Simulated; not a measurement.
# CaB: a short molecular-dynamics run

Aim: set CaB (an element-swapped structure, 8 atoms, not relaxed) in motion for 20 steps of 1 fs at constant energy, with velocities drawn for 1200 K, and see how temperature, energy and positions respond.

Method: DFT PBE, plane waves, PAW, scalar-relativistic, no spin polarisation.

## Step 1: Starting point

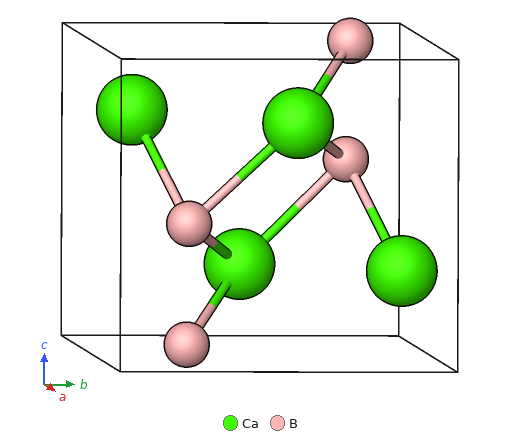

Start, viewed slightly off an axis; calcium green, boron pink. Each atom of the cell is drawn once.

Coordinates:

```xyz
8
Lattice="3.9959 -0.0386 -0.0289 2.0555 -6.0269 -0.0404 0.0431 -0.0259 -6.0009" Properties=species:S:1:pos:R:3 pbc="T T T"
Ca    2.0427   -0.6674   -4.5551
Ca    4.0522   -5.3797   -1.5790
B     2.1031   -4.9261   -5.6602
B     4.0378   -1.2282   -2.7022
B     4.0003   -1.1836   -0.3816
B     2.0444   -4.8512   -3.3848
Ca    4.0735   -3.3531   -4.5259
Ca    2.0960   -2.7508   -1.4953
```

## Step 2: Molecular dynamics

Contents of input.yaml:

```yaml
crystal:
  lattice:
    - [3.99588806, -0.03855046, -0.02886707]
    - [2.05545479, -6.02685867, -0.04035151]
    - [0.04306616, -0.02591798, -6.00092762]
  atoms:
    - { symbol: Ca, position: [0.44924, 0.104606, 0.7562] }
    - { symbol: Ca, position: [0.55457, 0.887981, 0.254495] }
    - { symbol: B, position: [0.09818, 0.812697, 0.937281] }
    - { symbol: B, position: [0.904826, 0.19609, 0.444625] }
    - { symbol: B, position: [0.902567, 0.190362, 0.05797] }
    - { symbol: B, position: [0.09311, 0.801926, 0.558212] }
    - { symbol: Ca, position: [0.729237, 0.548475, 0.747009] }
    - { symbol: Ca, position: [0.28861, 0.453518, 0.244733] }
kpoints:
  mp_grid: { grid: [4, 3, 3] }
magnetization:
  spin_polarized: false
scf:
  occupations: { method: fermi_dirac, width: 0.1 }
hamiltonian:
  pseudopotentials: { kind: paw }
  xc: pbe
basis:
  ecutwfc: 420
md:
  timestep: 1.0
  n_steps: 20
  ensemble: nve
  temperature: 1200.0
  initial_velocities: maxwell_boltzmann
  seed: 248958
```

Command:

```sh
dft run input.yaml --threads 2 --pin off --max-ram 2560MiB --backend cpu --events-out ev --progress --plain --runs-dir out
```

What it wrote:

```text
Warning: md: disabling space-group detection — thermal motion breaks the input geometry's symmetry, so no spatial operation reduces the k-mesh or symmetrises the density; time reversal is kept, so that k and −k are solved as one point where they differ and the mesh holds both, and exact exchange and, on two spinor components, a DFT+U term hold to it where the run has them: on two components no moment then forms, and a state that bears one, which a typed moment (crystal.atoms[].spin; refused beside efield: under a hybrid functional) reaches, can lie lower, under hf by electronvolts; crystal.symmetry.detect: false (a key that needs symmetry detection or time reversal refuses this as the deck is read) with time_reversal: false beside it drops time reversal too
Warning: RAYON_NUM_THREADS=2 ignored (pool sized by the plan → 2); use --threads N
Engine: dft, aarch64-unknown-linux-gnu
Pseudopotentials: kind: paw
Pseudopotential: Ca, paw, valence charge 10, recommended cutoff 420 eV (normal), Ca.paw
Pseudopotential: B, paw, valence charge 3, recommended cutoff 420 eV (normal), B.paw
Functional definition: PBE
  parameter kappa = 0.804
  parameter beta = 0.06672455060314922
  exchange = pbe_x(kappa = kappa, mu = beta*pi^2/3)
  correlation = pbe_c(beta = beta)
Crystal: 8 atoms, lattice volume = 144.033 Å³
Basis set: ecut = 420 eV, 2827 PW (Γ), exchange–correlation on 54×90×90 points (8 copies of the dense FFT grid, shifted against one another)
Bands: 34, of which v1, the nominal top of the filled ones, is band 26 counted from 1 (25 counted from 0)
Symmetry: 1 space group operations
k-points: 19 of 36 (time reversal used)
Non-local potential: Ca, projectors of the file, l = 0: 3, l = 1: 2, l = 2: 2
Non-local potential: B, projectors of the file, l = 0: 2, l = 1: 2, l = 2: 1
PAW form: soft (Blöchl's): semilocal exchange-correlation on the pseudo side does not see the compensation charge
PAW one-centre angular grid: Ca, 110 points (default); XC on 64 Gauss nodes
PAW one-centre angular grid: B, 110 points (default); XC on 64 Gauss nodes
Initial density: superposition of atomic densities (neutral atoms: chi_scale 0, normalization atom), corrected by the library's trained network
Initial wavefunctions: pseudopotential atomic-orbital guess
Functional: x = pbe(κ = 0.804, μ = 0.2195149727645171), c = pbe(β = 0.06672455060314922)
SCF iter   1: F=—  HF=-7886.785641 eV  |F-HF|=—  |Δ(HF+E_count)|=         —  Δρ=3.16e-3  dr2=4.10e-2  ethr=1.77e-3  ⟨swp⟩=9.2  Hψ=3265  notcnv=0
preconditioner: auto → Kerker (q_TF=auto, 2.302 Å⁻¹)  [metal: Δε(μ)=0.045 eV  Ē_g=4.931 eV  σ=0.100 eV  W_gap=0.11  n_scr=28 (ndim 8)  ℏωp=13.8 eV  f_vac=0.000  D(μ)=8.24/eV (n_scr^D=78)]
SCF iter   2: F=—  HF=-7886.783263 eV  |F-HF|=—  |Δ(HF+E_count)|=   2.38e-3  Δρ=1.48e-3  dr2=7.50e-3  ethr=7.89e-5  ⟨swp⟩=1.3  Hψ=804  notcnv=0
SCF iter   3: F=—  HF=-7886.782278 eV  |F-HF|=—  |Δ(HF+E_count)|=   9.85e-4  Δρ=5.31e-4  dr2=1.28e-3  ethr=1.44e-5  ⟨swp⟩=2.1  Hψ=755  notcnv=0
SCF iter   4: F=—  HF=-7886.782115 eV  |F-HF|=—  |Δ(HF+E_count)|=   1.63e-4  Δρ=1.94e-4  dr2=1.53e-4  ethr=2.47e-6  ⟨swp⟩=2.0  Hψ=780  notcnv=0
SCF iter   5: F=—  HF=-7886.782101 eV  |F-HF|=—  |Δ(HF+E_count)|=   1.36e-5  Δρ=8.75e-5  dr2=2.03e-5  ethr=2.94e-7  ⟨swp⟩=2.0  Hψ=797  notcnv=0
SCF iter   6: F=—  HF=-7886.782109 eV  |F-HF|=—  |Δ(HF+E_count)|=   7.75e-6  Δρ=2.10e-5  dr2=1.32e-6  ethr=3.90e-8  ⟨swp⟩=2.1  Hψ=751  notcnv=0
SCF iter   7: F=—  HF=-7886.782109 eV  |F-HF|=—  |Δ(HF+E_count)|=   6.02e-8  Δρ=9.24e-6  dr2=3.79e-7  ethr=2.53e-9  ⟨swp⟩=2.0  Hψ=799  notcnv=0
SCF iter   8: F=—  HF=-7886.782109 eV  |F-HF|=—  |Δ(HF+E_count)|=   1.98e-8  Δρ=2.68e-6  dr2=2.38e-8  ethr=7.29e-10  ⟨swp⟩=2.0  Hψ=728  notcnv=0
SCF iter   9: F=-7886.782109 eV  HF=-7886.782109 eV  |F-HF|=6.48e-10  |Δ(HF+E_count)|=  6.08e-10  Δρ=7.98e-7  dr2=2.08e-9  ethr=1.54e-11  ⟨swp⟩=4.0  Hψ=2093  notcnv=0
SCF 1 converged in 9 iterations: F = -7886.782109 eV  dr2 = 2.08e-9
md step     0: t =     0.00 fs  T =  1200.0 K  F+E_penalty+E_count = -7886.78210908 eV  E_kin = 1.085784 eV  conserved = -7885.69632508 eV  (9 SCF iters)
Initial density: handed on by an earlier stage of this run
Initial wavefunctions: those handed on with the density
iter 1 solved again at ethr=1.24e-5 eV; its pass at ethr=3.10e-3 eV (dr2=6.47e-3 eV) is discarded
SCF iter   1: F=—  HF=-7886.763879 eV  |F-HF|=—  |Δ(HF+E_count)|=         —  Δρ=1.28e-3  dr2=5.14e-3  ethr=1.24e-5  ⟨swp⟩=1.1  Hψ=3279  notcnv=0
preconditioner: auto → Kerker (q_TF=auto, 2.302 Å⁻¹)  [metal: Δε(μ)=0.053 eV  Ē_g=4.897 eV  σ=0.100 eV  W_gap=0.13  n_scr=28 (ndim 8)  ℏωp=13.8 eV  f_vac=0.000  D(μ)=8.46/eV (n_scr^D=82)]
SCF iter   2: F=—  HF=-7886.763167 eV  |F-HF|=—  |Δ(HF+E_count)|=   7.12e-4  Δρ=6.88e-4  dr2=1.23e-3  ethr=9.88e-6  ⟨swp⟩=1.0  Hψ=646  notcnv=0
SCF iter   3: F=—  HF=-7886.762904 eV  |F-HF|=—  |Δ(HF+E_count)|=   2.63e-4  Δρ=2.82e-4  dr2=3.09e-4  ethr=2.36e-6  ⟨swp⟩=2.0  Hψ=763  notcnv=0
SCF iter   4: F=—  HF=-7886.762860 eV  |F-HF|=—  |Δ(HF+E_count)|=   4.36e-5  Δρ=8.50e-5  dr2=1.01e-5  ethr=5.95e-7  ⟨swp⟩=2.0  Hψ=771  notcnv=0
SCF iter   5: F=—  HF=-7886.762868 eV  |F-HF|=—  |Δ(HF+E_count)|=   8.01e-6  Δρ=2.70e-5  dr2=3.64e-6  ethr=1.95e-8  ⟨swp⟩=2.0  Hψ=823  notcnv=0
SCF iter   6: F=—  HF=-7886.762866 eV  |F-HF|=—  |Δ(HF+E_count)|=   2.24e-6  Δρ=7.31e-6  dr2=1.01e-7  ethr=7.01e-9  ⟨swp⟩=2.0  Hψ=711  notcnv=0
SCF iter   7: F=—  HF=-7886.762866 eV  |F-HF|=—  |Δ(HF+E_count)|=   2.58e-8  Δρ=2.33e-6  dr2=1.48e-8  ethr=1.93e-10  ⟨swp⟩=2.0  Hψ=811  notcnv=0
SCF iter   8: F=-7886.762866 eV  HF=-7886.762866 eV  |F-HF|=1.09e-9  |Δ(HF+E_count)|=   2.45e-9  Δρ=7.90e-7  dr2=1.99e-9  ethr=1.54e-11  ⟨swp⟩=4.0  Hψ=1994  notcnv=0
SCF 2 converged in 8 iterations: F = -7886.762866 eV  dr2 = 1.99e-9
md step     1: t =     1.00 fs  T =  1178.7 K  F+E_penalty+E_count = -7886.76286615 eV  E_kin = 1.066545 eV  conserved = -7885.69632081 eV  (8 SCF iters)
iter 1 solved again at ethr=1.17e-5 eV; its pass at ethr=3.10e-3 eV (dr2=6.06e-3 eV) is discarded
SCF iter   1: F=—  HF=-7886.757472 eV  |F-HF|=—  |Δ(HF+E_count)|=         —  Δρ=1.26e-3  dr2=4.92e-3  ethr=1.17e-5  ⟨swp⟩=1.1  Hψ=3285  notcnv=0
preconditioner: auto → Kerker (q_TF=auto, 2.302 Å⁻¹)  [metal: Δε(μ)=0.051 eV  Ē_g=4.898 eV  σ=0.100 eV  W_gap=0.13  n_scr=28 (ndim 8)  ℏωp=13.8 eV  f_vac=0.000  D(μ)=8.39/eV (n_scr^D=78)]
SCF iter   2: F=—  HF=-7886.756788 eV  |F-HF|=—  |Δ(HF+E_count)|=   6.84e-4  Δρ=6.80e-4  dr2=1.17e-3  ethr=9.47e-6  ⟨swp⟩=1.0  Hψ=646  notcnv=0
SCF iter   3: F=—  HF=-7886.756538 eV  |F-HF|=—  |Δ(HF+E_count)|=   2.50e-4  Δρ=2.78e-4  dr2=2.96e-4  ethr=2.25e-6  ⟨swp⟩=2.0  Hψ=764  notcnv=0
SCF iter   4: F=—  HF=-7886.756497 eV  |F-HF|=—  |Δ(HF+E_count)|=   4.17e-5  Δρ=8.36e-5  dr2=9.71e-6  ethr=5.69e-7  ⟨swp⟩=2.1  Hψ=780  notcnv=0
SCF iter   5: F=—  HF=-7886.756503 eV  |F-HF|=—  |Δ(HF+E_count)|=   5.92e-6  Δρ=2.70e-5  dr2=3.70e-6  ethr=1.87e-8  ⟨swp⟩=2.1  Hψ=828  notcnv=0
SCF iter   6: F=—  HF=-7886.756501 eV  |F-HF|=—  |Δ(HF+E_count)|=   1.76e-6  Δρ=7.07e-6  dr2=8.87e-8  ethr=7.11e-9  ⟨swp⟩=2.0  Hψ=708  notcnv=0
SCF iter   7: F=—  HF=-7886.756501 eV  |F-HF|=—  |Δ(HF+E_count)|=   2.69e-8  Δρ=2.26e-6  dr2=1.49e-8  ethr=1.71e-10  ⟨swp⟩=2.0  Hψ=815  notcnv=0
SCF iter   8: F=-7886.756501 eV  HF=-7886.756501 eV  |F-HF|=1.73e-9  |Δ(HF+E_count)|=   1.96e-9  Δρ=9.06e-7  dr2=2.72e-9  ethr=1.54e-11  ⟨swp⟩=4.0  Hψ=1927  notcnv=0
SCF 3 converged in 8 iterations: F = -7886.756501 eV  dr2 = 2.72e-9
md step     2: t =     2.00 fs  T =  1171.7 K  F+E_penalty+E_count = -7886.75650079 eV  E_kin = 1.060192 eV  conserved = -7885.69630874 eV  (8 SCF iters)
iter 1 solved again at ethr=9.31e-6 eV; its pass at ethr=3.10e-3 eV (dr2=4.84e-3 eV) is discarded
SCF iter   1: F=—  HF=-7886.764215 eV  |F-HF|=—  |Δ(HF+E_count)|=         —  Δρ=1.26e-3  dr2=4.83e-3  ethr=9.31e-6  ⟨swp⟩=1.0  Hψ=2786  notcnv=0
preconditioner: auto → Kerker (q_TF=auto, 2.302 Å⁻¹)  [metal: Δε(μ)=0.049 eV  Ē_g=4.900 eV  σ=0.100 eV  W_gap=0.12  n_scr=28 (ndim 8)  ℏωp=13.8 eV  f_vac=0.000  D(μ)=8.27/eV (n_scr^D=78)]
SCF iter   2: F=—  HF=-7886.763530 eV  |F-HF|=—  |Δ(HF+E_count)|=   6.85e-4  Δρ=6.76e-4  dr2=1.15e-3  ethr=9.30e-6  ⟨swp⟩=1.0  Hψ=646  notcnv=0
SCF iter   3: F=—  HF=-7886.763281 eV  |F-HF|=—  |Δ(HF+E_count)|=   2.49e-4  Δρ=2.73e-4  dr2=2.85e-4  ethr=2.22e-6  ⟨swp⟩=2.0  Hψ=765  notcnv=0
SCF iter   4: F=—  HF=-7886.763242 eV  |F-HF|=—  |Δ(HF+E_count)|=   3.95e-5  Δρ=8.21e-5  dr2=9.59e-6  ethr=5.49e-7  ⟨swp⟩=2.0  Hψ=769  notcnv=0
SCF iter   5: F=—  HF=-7886.763244 eV  |F-HF|=—  |Δ(HF+E_count)|=   2.13e-6  Δρ=2.59e-5  dr2=3.25e-6  ethr=1.84e-8  ⟨swp⟩=2.1  Hψ=834  notcnv=0
SCF iter   6: F=—  HF=-7886.763244 eV  |F-HF|=—  |Δ(HF+E_count)|=   9.37e-8  Δρ=7.01e-6  dr2=9.03e-8  ethr=6.26e-9  ⟨swp⟩=2.0  Hψ=715  notcnv=0
SCF iter   7: F=—  HF=-7886.763244 eV  |F-HF|=—  |Δ(HF+E_count)|=   2.41e-8  Δρ=2.31e-6  dr2=1.51e-8  ethr=1.74e-10  ⟨swp⟩=2.0  Hψ=813  notcnv=0
SCF iter   8: F=-7886.763244 eV  HF=-7886.763244 eV  |F-HF|=1.52e-9  |Δ(HF+E_count)|=   1.78e-9  Δρ=8.86e-7  dr2=2.52e-9  ethr=1.54e-11  ⟨swp⟩=4.0  Hψ=1895  notcnv=0
SCF 4 converged in 8 iterations: F = -7886.763244 eV  dr2 = 2.52e-9
md step     3: t =     3.00 fs  T =  1179.2 K  F+E_penalty+E_count = -7886.76324358 eV  E_kin = 1.066955 eV  conserved = -7885.69628866 eV  (8 SCF iters)
iter 1 solved again at ethr=9.44e-6 eV; its pass at ethr=3.10e-3 eV (dr2=4.91e-3 eV) is discarded
SCF iter   1: F=—  HF=-7886.784456 eV  |F-HF|=—  |Δ(HF+E_count)|=         —  Δρ=1.26e-3  dr2=4.91e-3  ethr=9.44e-6  ⟨swp⟩=1.0  Hψ=2763  notcnv=0
preconditioner: auto → Kerker (q_TF=auto, 2.302 Å⁻¹)  [metal: Δε(μ)=0.045 eV  Ē_g=4.903 eV  σ=0.100 eV  W_gap=0.11  n_scr=28 (ndim 8)  ℏωp=13.8 eV  f_vac=0.000  D(μ)=8.12/eV (n_scr^D=76)]
SCF iter   2: F=—  HF=-7886.783751 eV  |F-HF|=—  |Δ(HF+E_count)|=   7.05e-4  Δρ=6.79e-4  dr2=1.19e-3  ethr=9.44e-6  ⟨swp⟩=1.0  Hψ=646  notcnv=0
SCF iter   3: F=—  HF=-7886.783492 eV  |F-HF|=—  |Δ(HF+E_count)|=   2.59e-4  Δρ=2.71e-4  dr2=2.86e-4  ethr=2.29e-6  ⟨swp⟩=2.0  Hψ=769  notcnv=0
SCF iter   4: F=—  HF=-7886.783451 eV  |F-HF|=—  |Δ(HF+E_count)|=   4.12e-5  Δρ=8.25e-5  dr2=1.00e-5  ethr=5.49e-7  ⟨swp⟩=2.0  Hψ=760  notcnv=0
SCF iter   5: F=—  HF=-7886.783454 eV  |F-HF|=—  |Δ(HF+E_count)|=   3.73e-6  Δρ=2.69e-5  dr2=3.45e-6  ethr=1.93e-8  ⟨swp⟩=2.1  Hψ=833  notcnv=0
SCF iter   6: F=—  HF=-7886.783453 eV  |F-HF|=—  |Δ(HF+E_count)|=   8.91e-7  Δρ=7.24e-6  dr2=1.05e-7  ethr=6.63e-9  ⟨swp⟩=2.0  Hψ=723  notcnv=0
SCF iter   7: F=—  HF=-7886.783453 eV  |F-HF|=—  |Δ(HF+E_count)|=   2.21e-8  Δρ=2.45e-6  dr2=1.66e-8  ethr=2.01e-10  ⟨swp⟩=2.0  Hψ=810  notcnv=0
SCF iter   8: F=-7886.783453 eV  HF=-7886.783453 eV  |F-HF|=2.57e-9  |Δ(HF+E_count)|=   2.27e-9  Δρ=1.07e-6  dr2=3.86e-9  ethr=1.54e-11  ⟨swp⟩=4.0  Hψ=1943  notcnv=0
SCF 5 converged in 8 iterations: F = -7886.783453 eV  dr2 = 3.86e-9
md step     4: t =     4.00 fs  T =  1201.6 K  F+E_penalty+E_count = -7886.78345341 eV  E_kin = 1.087193 eV  conserved = -7885.69626080 eV  (8 SCF iters)
iter 1 solved again at ethr=1.01e-9 eV; its pass at ethr=3.10e-3 eV (dr2=5.24e-7 eV) is discarded
SCF iter   1: F=—  HF=-7886.817615 eV  |F-HF|=—  |Δ(HF+E_count)|=         —  Δρ=2.05e-5  dr2=5.44e-7  ethr=1.01e-9  ⟨swp⟩=2.0  Hψ=1931  notcnv=0
preconditioner: auto → Kerker (q_TF=auto, 2.302 Å⁻¹)  [metal: Δε(μ)=0.040 eV  Ē_g=4.903 eV  σ=0.100 eV  W_gap=0.10  n_scr=28 (ndim 8)  ℏωp=13.8 eV  f_vac=0.000  D(μ)=7.96/eV (n_scr^D=74)]
SCF iter   2: F=—  HF=-7886.817614 eV  |F-HF|=—  |Δ(HF+E_count)|=   1.82e-7  Δρ=1.08e-5  dr2=1.25e-7  ethr=1.01e-9  ⟨swp⟩=1.5  Hψ=687  notcnv=0
SCF iter   3: F=—  HF=-7886.817614 eV  |F-HF|=—  |Δ(HF+E_count)|=   1.65e-8  Δρ=3.30e-6  dr2=2.54e-8  ethr=2.40e-10  ⟨swp⟩=2.0  Hψ=791  notcnv=0
SCF iter   4: F=-7886.817614 eV  HF=-7886.817614 eV  |F-HF|=2.06e-10  |Δ(HF+E_count)|=   2.64e-9  Δρ=6.40e-7  dr2=8.67e-10  ethr=1.54e-11  ⟨swp⟩=4.0  Hψ=1935  notcnv=0
SCF 6 converged in 4 iterations: F = -7886.817614 eV  dr2 = 8.67e-10
md step     5: t =     5.00 fs  T =  1239.3 K  F+E_penalty+E_count = -7886.81761435 eV  E_kin = 1.121388 eV  conserved = -7885.69622626 eV  (4 SCF iters)
SCF iter   1: F=—  HF=-7886.866321 eV  |F-HF|=—  |Δ(HF+E_count)|=         —  Δρ=2.06e-5  dr2=5.07e-7  ethr=1.05e-8  ⟨swp⟩=2.5  Hψ=1303  notcnv=0
preconditioner: auto → Kerker (q_TF=auto, 2.302 Å⁻¹)  [metal: Δε(μ)=0.010 eV  Ē_g=4.906 eV  σ=0.100 eV  W_gap=0.03  n_scr=28 (ndim 8)  ℏωp=13.8 eV  f_vac=0.000  D(μ)=7.73/eV (n_scr^D=68)]
SCF iter   2: F=—  HF=-7886.866321 eV  |F-HF|=—  |Δ(HF+E_count)|=   3.14e-8  Δρ=3.61e-6  dr2=1.40e-8  ethr=9.75e-10  ⟨swp⟩=2.0  Hψ=973  notcnv=0
SCF iter   3: F=-7886.866321 eV  HF=-7886.866321 eV  |F-HF|=4.79e-10  |Δ(HF+E_count)|=   4.64e-9  Δρ=8.16e-7  dr2=1.61e-9  ethr=1.54e-11  ⟨swp⟩=4.0  Hψ=1891  notcnv=0
SCF 7 converged in 3 iterations: F = -7886.866321 eV  dr2 = 1.61e-9
md step     6: t =     6.00 fs  T =  1293.2 K  F+E_penalty+E_count = -7886.86632110 eV  E_kin = 1.170134 eV  conserved = -7885.69618736 eV  (3 SCF iters)
SCF iter   1: F=—  HF=-7886.930249 eV  |F-HF|=—  |Δ(HF+E_count)|=         —  Δρ=2.38e-5  dr2=6.62e-7  ethr=9.75e-9  ⟨swp⟩=3.4  Hψ=1431  notcnv=0
preconditioner: auto → Kerker (q_TF=auto, 2.302 Å⁻¹)  [metal: Δε(μ)=0.015 eV  Ē_g=4.911 eV  σ=0.100 eV  W_gap=0.04  n_scr=28 (ndim 8)  ℏωp=13.8 eV  f_vac=0.000  D(μ)=7.47/eV (n_scr^D=64)]
SCF iter   2: F=—  HF=-7886.930249 eV  |F-HF|=—  |Δ(HF+E_count)|=   4.37e-8  Δρ=3.93e-6  dr2=1.69e-8  ethr=1.27e-9  ⟨swp⟩=2.0  Hψ=950  notcnv=0
SCF iter   3: F=-7886.930249 eV  HF=-7886.930249 eV  |F-HF|=1.01e-9  |Δ(HF+E_count)|=   3.58e-9  Δρ=1.11e-6  dr2=2.95e-9  ethr=1.54e-11  ⟨swp⟩=4.0  Hψ=1936  notcnv=0
```

[end of part 1 of 2]

The run behind this (8 atoms in its input) took 2.1 min of wall time on 2 threads of Arm Neoverse N1, with a peak memory of 0.48 GiB. The host was shared with other jobs. The program was a development build.
